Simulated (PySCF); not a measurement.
# Atomic calculation for Lu⁺

- system: Lu⁺, configuration 1s2 2s2 2p6 3s2 3p6 3d10 4s2 4p6 4d10 4f14 5s2 5p6 6s1 6p1, multiplicity 1.
- method: unrestricted PBE0, x2c-TZVPPall plus 1 even-tempered diffuse shell per l, spin-free X2C-1e, Gaussian nucleus (PySCF)

## Input
```python
from pyscf import gto, scf, dft, mp, cc
import basis_set_exchange as bse
mol = gto.M(atom="Lu 0 0 0", charge=1, spin=0, symmetry="D2h",
            basis=gto.basis.parse(bse.get_basis("x2c-TZVPPall", elements=["Lu"], fmt="nwchem", augment_diffuse=1)),
            nucmod="G")
mf = dft.UKS(mol, xc="PBE0").sfx2c1e()
mf.irrep_nelec = {'Ag': (9, 10), 'B1g': (2, 2), 'B2g': (2, 2), 'B3g': (2, 2), 'Au': (1, 1), 'B1u': (6, 6), 'B2u': (7, 6), 'B3u': (6, 6)}
mf.kernel()
```

The script is an equivalent of what the driver set up; the driver started from orbitals of its own, so the log can be shorter than this script's would be, and it computed the properties (radii, ⟨L²⟩, response) afterwards. It held the occupations shell by shell, which the script's counts by irreducible representation don't always enforce.

Hardware: 1 CPU thread, shared host.

## Log (extracts)
```
damping factor = 0
level_shift factor = 0
DIIS = <class 'pyscf.scf.diis.CDIIS'>
diis_start_cycle = 1
diis_space = 10
diis_damp = 0
SCF conv_tol = 1e-09
SCF conv_tol_grad = None
number electrons alpha = 35  beta = 35
XC functionals = PBE0
    C. Adamo and V. Barone.,  J. Chem. Phys. 110, 6158 (1999)
    M. Ernzerhof and G. E. Scuseria.,  J. Chem. Phys. 110, 5029 (1999)
cycle= 1 E= -14562.8600152505  delta_E= -0.022  |g|= 0.272  |ddm|= 0.453
cycle= 2 E= -14562.8557708284  delta_E= 0.00424  |g|= 0.337  |ddm|= 0.341
cycle= 3 E= -14562.869238099  delta_E= -0.0135  |g|= 0.00479  |ddm|= 0.186
cycle= 4 E= -14562.8693807903  delta_E= -0.000143  |g|= 0.00242  |ddm|= 0.0466
cycle= 5 E= -14562.8694395793  delta_E= -5.88e-05  |g|= 0.000843  |ddm|= 0.0515
cycle= 6 E= -14562.8694399413  delta_E= -3.62e-07  |g|= 0.000184  |ddm|= 0.0033
cycle= 7 E= -14562.8694399503  delta_E= -9e-09  |g|= 1.95e-05  |ddm|= 0.000374
cycle= 8 E= -14562.8694399505  delta_E= -1.95e-10  |g|= 1.71e-06  |ddm|= 9.47e-05
converged SCF energy = -14562.8694399505  <S^2> = 1.0001909  2S+1 = 2.2362387
```

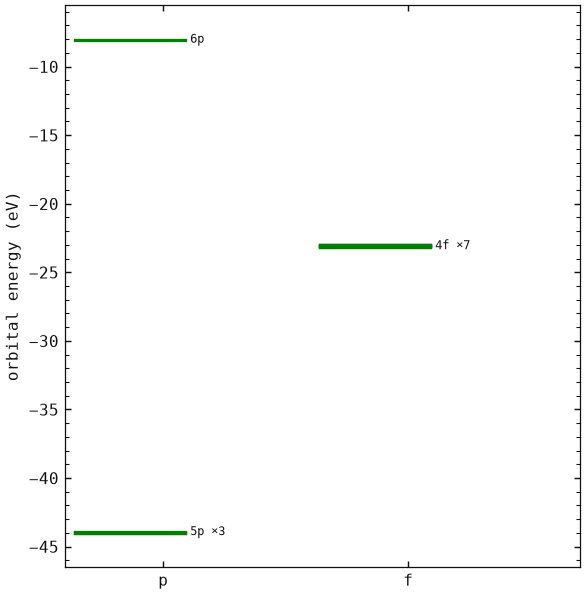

Figure 1. Orbital energies of the mean field, from the top down to −44.0 eV, by angular momentum; ×n counts the orbitals under one label. Empty levels that the record names by l alone aren't drawn. The highest filled orbital is 6p at −8.04 eV, the lowest empty one s at −10.9 eV.

## Key numbers

- outcome: converged
- total energy: −14562.8694 hartree
- ⟨S²⟩: 1.000
- ⟨L²⟩: 2.26
- SCF iterations: 8
- CPU time: 7.3 s (integrals apart)

## Notes

The driver held the occupations shell by shell, and empty s and d levels lie below the filled 6p. This is not the ground configuration of the species. ⟨S²⟩ is 1.00 where a pure state of this multiplicity has 0.00, so the determinant is spin-contaminated.
